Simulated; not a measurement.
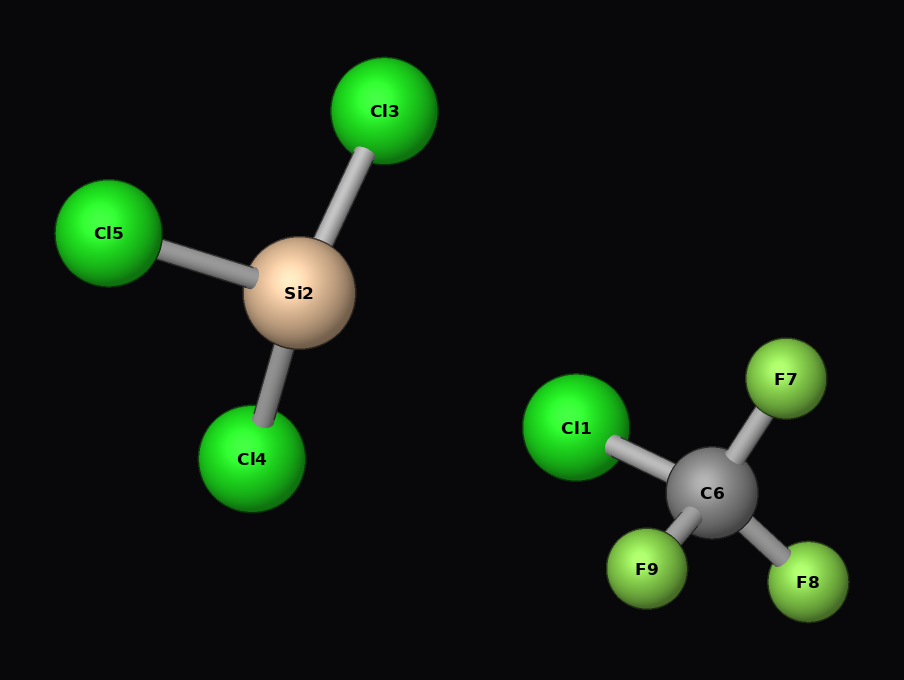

The questions are on Mulliken charges. The species is neutral and a spin doublet. The computed structure is the end point of a PBE0-D4/def2-TZVP optimisation. Properties computed with UKS PBE0-D4/def2-TZVP.

### Which atom carries the highest charge (most positive or least negative)?

Si2 (0.52 e).

### And the lowest?

Cl3, Cl4, Cl5 (−0.17 e).

List the Mulliken charges.

```csv
atom,value (e)
Cl1,−0.07
Si2,0.52
Cl3,−0.17
Cl4,−0.17
Cl5,−0.17
C6,0.43
F7,−0.12
F8,−0.12
F9,−0.12
```

Mulliken values depend strongly on the basis set and can even reverse the polarity of a bond.

Time and hardware: the PBE0-D4/def2-TZVP run behind this (9 atoms in its input) took 23 s of wall time on one NVIDIA H100 GPU, with 4 threads of AMD EPYC 7R13. The host and GPU were shared with other jobs. The program was a development build.
